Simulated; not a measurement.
# Na4HgP2: one candidate structure, part 2 of 4

Where does Na4HgP2 go from the start given, K2PdBr4 type (P4/mmm, No. 123)?

DFT PBE, scalar-relativistic, plane waves, PAW. Earlier steps stand in the parts before.

**3. A loose first relaxation**

input.yaml reads:

```yaml
crystal:
  lattice:
    - [6.9772768367, 0.0, 0.0]
    - [0.0, 6.9772768367, 0.0]
    - [0.0, 0.0, 4.0579141435]
  atoms:
    - { symbol: Na, position: [0.23323, 0.23323, 0.0] }
    - { symbol: Na, position: [0.76677, 0.23323, 0.0] }
    - { symbol: Na, position: [0.76677, 0.76677, 0.0] }
    - { symbol: Na, position: [0.23323, 0.76677, 0.0] }
    - { symbol: Hg, position: [0.0, 0.0, 0.0] }
    - { symbol: P, position: [0.5, 0.0, 0.5] }
    - { symbol: P, position: [0.0, 0.5, 0.5] }
basis:
  ecutwfc: 420
kpoints:
  mp_grid: { grid: [4, 4, 4] }
hamiltonian:
  xc: pbe
scf:
  occupations: { method: gaussian, width: 0.1 }
  lower_state_search: "off"
output:
  forces: true
  stress: true
  eigenvalues: true
relax:
  adjacent_minimum: "off"
  f_tol: 0.04
  max_steps: 70
  cell: { stress_tol: 0.4 }
```

The run is started by

```
dft run input.yaml --threads 1 --pin off --max-ram 2560MiB --backend cpu --events-out ev --progress --plain --runs-dir out
```

Log:

```text
Warning: RAYON_NUM_THREADS=1 ignored (pool sized by the plan → 1); use --threads N
Engine: dft, x86_64-unknown-linux-gnu
Pseudopotentials: kind: paw
Pseudopotential: Na, paw, valence charge 9, recommended cutoff 420 eV (normal), Na.paw
Pseudopotential: Hg, paw, valence charge 20, recommended cutoff 420 eV (normal), Hg.paw
Pseudopotential: P, paw, valence charge 5, recommended cutoff 420 eV (normal), P.paw
Functional definition: PBE
  parameter kappa = 0.804
  parameter beta = 0.06672455060314922
  exchange = pbe_x(kappa = kappa, mu = beta*pi^2/3)
  correlation = pbe_c(beta = beta)
Crystal: 7 atoms, lattice volume = 197.549 Å³
Basis set: ecut = 420 eV, 3865 PW (Γ), exchange–correlation on 96×96×60 points (8 copies of the dense FFT grid, shifted against one another)
Bands: 40, of which v1, the nominal top of the filled ones, is band 33 counted from 1 (32 counted from 0)
Symmetry: 16 space group operations
Space group: P4/mmm (ITA 123), of the structure as read, at distance tolerance 5.8e-5 Å
k-points: 18 of 64
Non-local potential: Na, projectors of the file, l = 0: 3, l = 1: 2, l = 2: 1
Non-local potential: Hg, projectors of the file, l = 0: 3, l = 1: 2, l = 2: 2, l = 3: 1
Non-local potential: P, projectors of the file, l = 0: 2, l = 1: 2, l = 2: 2
PAW form: soft (Blöchl's): semilocal exchange-correlation on the pseudo side does not see the compensation charge
PAW one-centre angular grid: Na, 110 points (default); XC on 64 Gauss nodes
PAW one-centre angular grid: Hg, 590 points (default); XC on 64 Gauss nodes
PAW one-centre angular grid: P, 110 points (default); XC on 64 Gauss nodes
Initial density: superposition of atomic densities (neutral atoms: chi_scale 0, normalization atom), corrected by the library's trained network
Initial wavefunctions: pseudopotential atomic-orbital guess
Functional: x = pbe(κ = 0.804, μ = 0.2195149727645171), c = pbe(β = 0.06672455060314922)
SCF iter   1: F=—  HF=-21267.075818 eV  |F-HF|=—  |Δ(HF+E_count)|=         —  Δρ=7.96e-3  dr2=2.54e-1  ethr=1.77e-3  ⟨swp⟩=7.0  Hψ=2889  notcnv=0
preconditioner: auto → LDOS  [metal: Δε(μ)=0.034 eV  Ē_g=8.008 eV  σ=0.100 eV  W_gap=0.18  n_scr=38 (ndim 8)  ℏωp=13.5 eV  f_vac=0.131  D(μ)=5.99/eV (n_scr^D=38)  β→1.0]
SCF iter   2: F=—  HF=-21267.000274 eV  |F-HF|=—  |Δ(HF+E_count)|=   7.55e-2  Δρ=3.70e-3  dr2=3.55e-2  ethr=3.85e-4  ⟨swp⟩=2.6  Hψ=1202  notcnv=0  defer=40
SCF iter   3: F=—  HF=-21266.997523 eV  |F-HF|=—  |Δ(HF+E_count)|=   2.75e-3  Δρ=1.16e-3  dr2=2.67e-3  ethr=5.38e-5  ⟨swp⟩=2.6  Hψ=1276  notcnv=0  defer=40
SCF iter   4: F=—  HF=-21266.997589 eV  |F-HF|=—  |Δ(HF+E_count)|=   6.54e-5  Δρ=6.22e-4  dr2=7.37e-4  ethr=4.05e-6  ⟨swp⟩=2.0  Hψ=1257  notcnv=0  defer=40
SCF iter   5: F=—  HF=-21266.997459 eV  |F-HF|=—  |Δ(HF+E_count)|=   1.30e-4  Δρ=1.72e-4  dr2=7.40e-5  ethr=1.12e-6  ⟨swp⟩=2.0  Hψ=1199  notcnv=0  defer=40
SCF iter   6: F=—  HF=-21266.997451 eV  |F-HF|=—  |Δ(HF+E_count)|=   7.65e-6  Δρ=4.22e-5  dr2=5.19e-6  ethr=1.12e-7  ⟨swp⟩=2.6  Hψ=1205  notcnv=0  defer=40
SCF iter   7: F=—  HF=-21266.997453 eV  |F-HF|=—  |Δ(HF+E_count)|=   1.54e-6  Δρ=1.04e-5  dr2=2.54e-7  ethr=7.86e-9  ⟨swp⟩=2.0  Hψ=916  notcnv=0  defer=40
SCF iter   8: F=-21266.997453 eV  HF=-21266.997453 eV  |F-HF|=4.93e-9  |Δ(HF+E_count)|=   2.60e-7  Δρ=3.08e-6  dr2=1.73e-8  ethr=1.52e-10  ⟨swp⟩=11.8  Hψ=3147  notcnv=0
SCF 1 converged in 8 iterations: F = -21266.997453 eV  dr2 = 1.73e-8
relax step   1: F+E_penalty+E_count = -21266.99745309 eV  Δ(F+E_penalty+E_count) = +0.000e0 eV  max|allowed force component| = 2.508e0 eV/Å  Δτ_max = 0.0000 Å  P = +4.716 GPa  Ω = 197.549 Å³  (8 SCF iters, dr2 threshold 1.00e-7 eV, accepted)
Crystal: 7 atoms, lattice volume = 190.789 Å³
Basis set: ecut = 420 eV, 3761 PW (Γ), exchange–correlation on 96×96×60 points (8 copies of the dense FFT grid, shifted against one another)
Initial density: handed on by an earlier stage of this run
Initial wavefunctions: those handed on with the density
iter 1 solved again at ethr=6.68e-4 eV; its pass at ethr=3.10e-3 eV (dr2=4.41e-1 eV) is discarded
SCF iter   1: F=—  HF=-21269.477576 eV  |F-HF|=—  |Δ(HF+E_count)|=         —  Δρ=1.31e-2  dr2=4.41e-1  ethr=6.68e-4  ⟨swp⟩=1.6  Hψ=3505  notcnv=0
preconditioner: auto → LDOS  [metal: Δε(μ)=0.087 eV  Ē_g=7.544 eV  σ=0.100 eV  W_gap=0.41  n_scr=38 (ndim 8)  ℏωp=13.7 eV  f_vac=0.094  D(μ)=5.35/eV (n_scr^D=38)  β→1.0]
SCF iter   2: F=—  HF=-21269.340729 eV  |F-HF|=—  |Δ(HF+E_count)|=   1.37e-1  Δρ=5.85e-3  dr2=6.18e-2  ethr=6.68e-4  ⟨swp⟩=2.9  Hψ=1356  notcnv=0
SCF iter   3: F=—  HF=-21269.329649 eV  |F-HF|=—  |Δ(HF+E_count)|=   1.11e-2  Δρ=1.66e-3  dr2=1.19e-2  ethr=9.36e-5  ⟨swp⟩=2.0  Hψ=1376  notcnv=0  defer=27
SCF iter   4: F=—  HF=-21269.327096 eV  |F-HF|=—  |Δ(HF+E_count)|=   2.55e-3  Δρ=7.44e-4  dr2=1.82e-3  ethr=1.80e-5  ⟨swp⟩=2.1  Hψ=1116  notcnv=0  defer=27
SCF iter   5: F=—  HF=-21269.326449 eV  |F-HF|=—  |Δ(HF+E_count)|=   6.46e-4  Δρ=1.83e-4  dr2=8.00e-5  ethr=2.76e-6  ⟨swp⟩=2.0  Hψ=1127  notcnv=0  defer=27
SCF iter   6: F=—  HF=-21269.326467 eV  |F-HF|=—  |Δ(HF+E_count)|=   1.75e-5  Δρ=6.18e-5  dr2=9.45e-6  ethr=1.21e-7  ⟨swp⟩=2.1  Hψ=1212  notcnv=0  defer=27
SCF iter   7: F=-21269.326468 eV  HF=-21269.326468 eV  |F-HF|=3.28e-7  |Δ(HF+E_count)|=   1.34e-6  Δρ=1.53e-5  dr2=4.85e-7  ethr=1.06e-9  ⟨swp⟩=9.4  Hψ=3807  notcnv=0
SCF 2 converged in 7 iterations: F = -21269.326468 eV  dr2 = 4.85e-7
relax step   2: F+E_penalty+E_count = -21269.32646823 eV  Δ(F+E_penalty+E_count) = -2.329e0 eV  max|allowed force component| = 1.044e0 eV/Å  Δτ_max = 0.1948 Å  P = +1.268 GPa  Ω = 190.789 Å³  energy of the carried Pulay correction = +5.323e-4 eV  (7 SCF iters, dr2 threshold 7.00e-7 eV, accepted)
Crystal: 7 atoms, lattice volume = 185.260 Å³
Basis set: ecut = 420 eV, 3617 PW (Γ), exchange–correlation on 96×96×60 points (8 copies of the dense FFT grid, shifted against one another)
iter 1 solved again at ethr=1.90e-4 eV; its pass at ethr=3.10e-3 eV (dr2=1.25e-1 eV) is discarded
SCF iter   1: F=—  HF=-21270.199563 eV  |F-HF|=—  |Δ(HF+E_count)|=         —  Δρ=6.80e-3  dr2=1.25e-1  ethr=1.90e-4  ⟨swp⟩=1.9  Hψ=3481  notcnv=0
preconditioner: auto → LDOS  [metal: Δε(μ)=0.014 eV  Ē_g=7.561 eV  σ=0.100 eV  W_gap=0.08  n_scr=38 (ndim 8)  ℏωp=13.9 eV  f_vac=0.085  D(μ)=4.64/eV (n_scr^D=38)  β→1.0]
SCF iter   2: F=—  HF=-21270.160524 eV  |F-HF|=—  |Δ(HF+E_count)|=   3.90e-2  Δρ=2.70e-3  dr2=1.62e-2  ethr=1.90e-4  ⟨swp⟩=2.0  Hψ=1296  notcnv=0
SCF iter   3: F=—  HF=-21270.157847 eV  |F-HF|=—  |Δ(HF+E_count)|=   2.68e-3  Δρ=8.10e-4  dr2=3.30e-3  ethr=2.45e-5  ⟨swp⟩=2.0  Hψ=1315  notcnv=0  defer=2
SCF iter   4: F=—  HF=-21270.157189 eV  |F-HF|=—  |Δ(HF+E_count)|=   6.58e-4  Δρ=5.54e-4  dr2=6.77e-4  ethr=5.00e-6  ⟨swp⟩=2.0  Hψ=1139  notcnv=0  defer=2
SCF iter   5: F=—  HF=-21270.156865 eV  |F-HF|=—  |Δ(HF+E_count)|=   3.24e-4  Δρ=1.11e-4  dr2=3.48e-5  ethr=1.03e-6  ⟨swp⟩=2.0  Hψ=1126  notcnv=0  defer=2
SCF iter   6: F=—  HF=-21270.156857 eV  |F-HF|=—  |Δ(HF+E_count)|=   8.15e-6  Δρ=4.45e-5  dr2=4.98e-6  ethr=5.27e-8  ⟨swp⟩=2.0  Hψ=1268  notcnv=0  defer=2
SCF iter   7: F=-21270.156857 eV  HF=-21270.156857 eV  |F-HF|=5.21e-9  |Δ(HF+E_count)|=   1.58e-8  Δρ=1.42e-5  dr2=3.41e-7  ethr=1.06e-9  ⟨swp⟩=8.1  Hψ=3559  notcnv=0
SCF 3 converged in 7 iterations: F = -21270.156857 eV  dr2 = 3.41e-7
relax step   3: F+E_penalty+E_count = -21270.15685669 eV  Δ(F+E_penalty+E_count) = -8.304e-1 eV  max|allowed force component| = 4.904e-1 eV/Å  Δτ_max = 0.0988 Å  P = +0.127 GPa  Ω = 185.260 Å³  energy of the carried Pulay correction = +9.817e-4 eV  (7 SCF iters, dr2 threshold 7.00e-7 eV, accepted)
[... 11 lines left out ...]
relax step   4: F+E_penalty+E_count = -21270.52540066 eV  Δ(F+E_penalty+E_count) = -3.685e-1 eV  max|allowed force component| = 1.632e-1 eV/Å  Δτ_max = 0.0727 Å  P = -0.059 GPa  Ω = 178.483 Å³  energy of the carried Pulay correction = +1.551e-3 eV  (6 SCF iters, dr2 threshold 7.00e-7 eV, accepted)
[... 11 lines left out ...]
relax step   5: F+E_penalty+E_count = -21270.59742146 eV  Δ(F+E_penalty+E_count) = -7.202e-2 eV  max|allowed force component| = 1.730e-2 eV/Å  Δτ_max = 0.0355 Å  P = +0.409 GPa  Ω = 172.435 Å³  energy of the carried Pulay correction = +2.076e-3 eV  (6 SCF iters, dr2 threshold 7.00e-7 eV, accepted)
[... 10 lines left out ...]
relax step   6: F+E_penalty+E_count = -21270.60061019 eV  Δ(F+E_penalty+E_count) = -3.189e-3 eV  max|allowed force component| = 1.768e-2 eV/Å  Δτ_max = 0.0008 Å  P = +0.147 GPa  Ω = 174.278 Å³  energy of the carried Pulay correction = +1.914e-3 eV  (5 SCF iters, dr2 threshold 7.00e-7 eV, accepted)
Basis set: ecut = 420 eV, 3411 PW (Γ), exchange–correlation on 100×100×48 points (8 copies of the dense FFT grid, shifted against one another)
Initial wavefunctions: pseudopotential atomic-orbital guess (no wavefunctions were taken with the density)
iter 1 solved again at ethr=2.42e-7 eV; its pass at ethr=3.10e-3 eV (dr2=1.60e-4 eV) is discarded
SCF iter   1: F=—  HF=-21270.595992 eV  |F-HF|=—  |Δ(HF+E_count)|=         —  Δρ=3.46e-4  dr2=2.22e-5  ethr=2.42e-7  ⟨swp⟩=4.1  Hψ=4690  notcnv=0
preconditioner: auto → LDOS  [metal: Δε(μ)=0.043 eV  Ē_g=7.607 eV  σ=0.100 eV  W_gap=0.24  n_scr=38 (ndim 8)  ℏωp=14.3 eV  f_vac=0.066  D(μ)=5.89/eV (n_scr^D=42)  β→1.0]
SCF iter   2: F=—  HF=-21270.599457 eV  |F-HF|=—  |Δ(HF+E_count)|=   3.47e-3  Δρ=5.16e-5  dr2=1.73e-5  ethr=3.36e-8  ⟨swp⟩=2.2  Hψ=1291  notcnv=0
SCF iter   3: F=—  HF=-21270.599430 eV  |F-HF|=—  |Δ(HF+E_count)|=   2.70e-5  Δρ=2.87e-5  dr2=2.22e-6  ethr=2.62e-8  ⟨swp⟩=2.1  Hψ=785  notcnv=0
SCF iter   4: F=—  HF=-21270.599445 eV  |F-HF|=—  |Δ(HF+E_count)|=   1.46e-5  Δρ=1.21e-5  dr2=1.88e-7  ethr=3.37e-9  ⟨swp⟩=2.7  Hψ=1218  notcnv=0
SCF iter   5: F=—  HF=-21270.599445 eV  |F-HF|=—  |Δ(HF+E_count)|=   9.41e-9  Δρ=2.44e-6  dr2=1.69e-8  ethr=2.85e-10  ⟨swp⟩=2.0  Hψ=1316  notcnv=0
SCF iter   6: F=-21270.599445 eV  HF=-21270.599445 eV  |F-HF|=1.96e-9  |Δ(HF+E_count)|=   1.90e-9  Δρ=9.46e-7  dr2=3.11e-9  ethr=6.79e-12  ⟨swp⟩=6.8  Hψ=2796  notcnv=0
SCF 7 converged in 6 iterations: F = -21270.599445 eV  dr2 = 3.11e-9
relax step   7: F+E_penalty+E_count = -21270.59944502 eV  Δ(F+E_penalty+E_count) = +1.165e-3 eV  max|allowed force component| = 1.779e-2 eV/Å  Δτ_max = 0.0000 Å  P = +0.147 GPa  Ω = 174.278 Å³  stress off target by 1.97e-1 GPa  SCF on the basis re-selected at this cell (its energy is not comparable with the rows above)  (6 SCF iters)
basis re-selected at this cell: Δ(F+E_penalty+E_count) = +1.165e-3 eV, ΔP = -0.000 GPa vs the last step (what re-selecting the basis moved, of the pressure what is left beyond the Pulay correction that the steps carried, after the strain that the cell walked since its last selection, with what the two solves' SCF thresholds leave and, on support functions, any second-order correction that the steps lacked; it is no measure of the basis error at this ecutwfc). The dense FFT grid was sized anew with the basis: this SCF ran on 50×50×24 points, the steps before it on 48×48×30, so part of this shift can come from that change (see relax.cell in the input reference). This SCF's stress stands 1.97e-1 GPa from its target on what of the cell is left free (relax.cell.stress_tol is 4.00e-1 GPa) and its largest allowed force component is 1.78e-2 eV/Å (relax.f_tol is 4.00e-2 eV/Å): within both
SCF converged after 6 iterations
Free energy (F): -21270.599445 eV
Harris-Foulkes:  -21270.599445 eV  (|F-HF|=1.96e-9)
Internal energy: -21270.570050 eV  (E = F + TS)
E sigma→0 (E₀):  -21270.584748 eV
Entropy (-TS):   -0.029395 eV (-4.199 meV/atom)
Fermi energy:    4.455032 eV
--- Per-component energies (eV) ---
  E_band       = -1406.727625
  E_kinetic    = 1223.927037
  E_local      = -9606.614907  (includes V_loc(G=0)·N_el)
  E_nonlocal   = 600.591835
  E_hartree    = 3787.730453
  E_xc         = -497.095227
  E_vxc        = -581.121176  (∫ρ·V_xc dr)
  E_paw        = -12136.809244  (= ΣΔE_a)
  E_vpaw       = -618.970312  (= ΣTr[D̂ρ^β])
  E_aug_tail   = 0.000812  (compensation charges beyond the density's cutoff)
  E_ewald      = -4642.300810
  E_smearing   = -0.029395  (= −TS)
  E_closure    = 0.000000  (closes the sum)
  Σ components = -21270.599445   (vs F -21270.599445, Δ=0.00e0)
--- Forces (eV/Å), atoms counted from 1 ---
  atom   1  Na     0.01778700     0.01778700     0.00000000
  atom   2  Na    -0.01778700     0.01778700     0.00000000
  atom   3  Na    -0.01778700    -0.01778700     0.00000000
  atom   4  Na     0.01778700    -0.01778700     0.00000000
  atom   5  Hg     0.00000000    -0.00000000     0.00000000
  atom   6  P      0.00000000    -0.00000000     0.00000000
  atom   7  P     -0.00000000    -0.00000000     0.00000000
  max |Σ_I F_I| component: 6.94e-18 eV/Å
--- Stress (GPa, compression-positive) ---
        0.197160       0.000000       0.000000
        0.000000       0.197160       0.000000
        0.000000       0.000000       0.046812
  P = ⅓ Tr σ = 0.1470 GPa (1.470 kbar)
--- Band table (eV; the first three rows and the last of 18) ---
  k-point 0: bands = ["-109.9057", "-58.3872", "-58.3872", "-58.2819", "-47.2960", "-47.2938", "-47.2938", "-47.2917", "-19.3156", "-19.2912", "-19.2912", "-19.2684", "-19.1884", "-19.1850", "-19.1846", "-19.1846", "-19.1809", "-19.1556", "-19.1556", "-19.1343", "-4.5685", "-4.3009", "-2.2458", "-2.0230", "-1.8524", "-1.5287", "-1.5287", "0.0840", "2.2208", "2.2208", "3.3350", "3.3350", "4.3256", "7.0895", "7.1230", "8.0877", "8.3655", "8.3655", "10.3035", "10.3035"]
  k-point 1: bands = ["-109.9056", "-58.3868", "-58.3868", "-58.2874", "-47.2945", "-47.2923", "-47.2923", "-47.2903", "-19.3117", "-19.2879", "-19.2879", "-19.2657", "-19.2191", "-19.2140", "-19.2140", "-19.2092", "-19.1798", "-19.1519", "-19.1519", "-19.1313", "-4.0262", "-3.8243", "-1.9865", "-1.8363", "-1.8017", "-1.7753", "-1.7753", "0.8010", "2.9570", "2.9570", "3.8742", "3.8742", "4.1757", "4.4197", "5.2627", "8.4300", "8.4300", "8.7721", "9.3782", "10.4068"]
  k-point 2: bands = ["-109.9055", "-58.3864", "-58.3864", "-58.2930", "-47.2930", "-47.2908", "-47.2908", "-47.2888", "-19.3077", "-19.2845", "-19.2845", "-19.2630", "-19.2497", "-19.2432", "-19.2432", "-19.2373", "-19.1746", "-19.1483", "-19.1483", "-19.1284", "-3.2564", "-3.1643", "-1.9932", "-1.9932", "-1.9500", "-1.8507", "-1.4912", "1.6649", "2.5305", "3.4718", "4.0684", "4.0684", "4.6865", "4.6865", "5.4707", "7.2404", "7.2404", "7.3603", "7.8732", "9.2870"]
  k-point 17: bands = ["-109.9055", "-58.3864", "-58.3864", "-58.2930", "-47.2927", "-47.2908", "-47.2908", "-47.2890", "-19.3013", "-19.2833", "-19.2833", "-19.2696", "-19.2475", "-19.2435", "-19.2435", "-19.2389", "-19.1672", "-19.1503", "-19.1503", "-19.1342", "-3.2383", "-3.2383", "-1.9515", "-1.9297", "-1.9297", "-1.8405", "-1.4735", "2.2441", "2.2441", "2.6146", "3.4113", "3.6708", "4.5990", "4.8099", "6.7143", "7.2038", "8.9486", "8.9486", "9.2576", "9.3538"]
--- Relaxed structure (6 steps of the walk, 6 accepted, 1 SCFs on fresh bases) ---
  F+E_penalty+E_count = -21270.59944502 eV   max|allowed force component| = 1.779e-2 eV/Å   (the final SCF, on the basis selected at the relaxed cell)
  cell:  # Å, volume = 174.2782 Å³
    - [7.2309281889970185, 2.191922145661283e-33, 0.0]
    - [-1.499736204926141e-33, 7.2309281889970185, 0.0]
    - [0.0, 0.0, 3.333151022361038]
  atoms:
    - { symbol: Na, position: [0.2738694890972562, 0.2738694890972562, 0.0] }
    - { symbol: Na, position: [0.7261305109027439, 0.2738694890972562, 0.0] }
    - { symbol: Na, position: [0.7261305109027439, 0.7261305109027439, 0.0] }
    - { symbol: Na, position: [0.2738694890972562, 0.7261305109027439, 0.0] }
    - { symbol: Hg, position: [1.7092949264402732e-18, -5.682850664528698e-19, 0.0] }
    - { symbol: P, position: [0.5000000000000001, -5.6828506645287e-19, 0.49999999999999994] }
    - { symbol: P, position: [1.7092949264402729e-18, 0.5000000000000001, 0.49999999999999994] }
```

Run time: 88 s. Hardware: 1 thread of Intel Xeon at 2.70GHz, shared host; peak memory 0.5 GiB.

Relaxation path:

| step | E - E(step 1) (eV/cell) | largest force component (eV/Å) | pressure (GPa) | volume (Å³) |
| --- | --- | --- | --- | --- |
| 1 | 0.0000 | 2.5076 | 4.72 | 197.55 |
| 2 | -2.3290 | 1.0444 | 1.27 | 190.79 |
| 3 | -3.1594 | 0.4904 | 0.13 | 185.26 |
| 4 | -3.5279 | 0.1632 | -0.06 | 178.48 |
| 5 | -3.6000 | 0.0173 | 0.41 | 172.44 |
| 6 | -3.6032 | 0.0177 | 0.15 | 174.28 |
| 7 | -3.6020 | 0.0178 | 0.15 | 174.28 |

Step 1 is the start. Step 7 repeats the geometry before it on a plane-wave basis chosen anew for that cell, so its energy need not be comparable with the rows above.

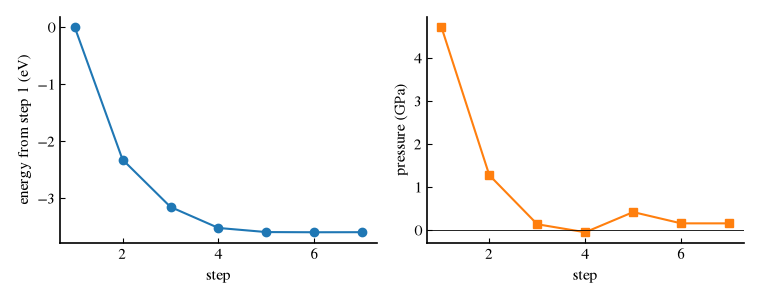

Energy and pressure along the relaxation.

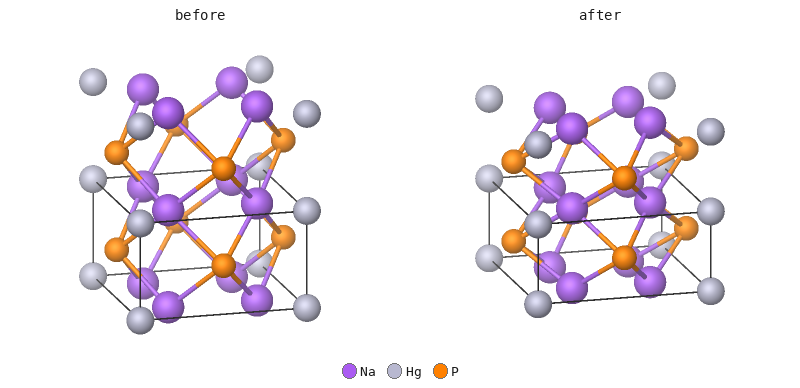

Before and after, at one scale.

|  | before | after | change |
| --- | --- | --- | --- |
| a (Å) | 6.977 | 7.231 | +3.6 % |
| b (Å) | 6.977 | 7.231 | +3.6 % |
| c (Å) | 4.058 | 3.333 | -17.9 % |
| volume (Å³/atom) | 28.22 | 24.90 | -11.8 % |
| shortest distance (Å) | 2.301 | 2.801 | +21.7 % |
| space group (0.01 Å) | P4/mmm | P4/mmm | same |

Forces and stress were held to the start's 16 operations: a distortion of lower symmetry was not tested.

(Part 2 of 4 ends here.)
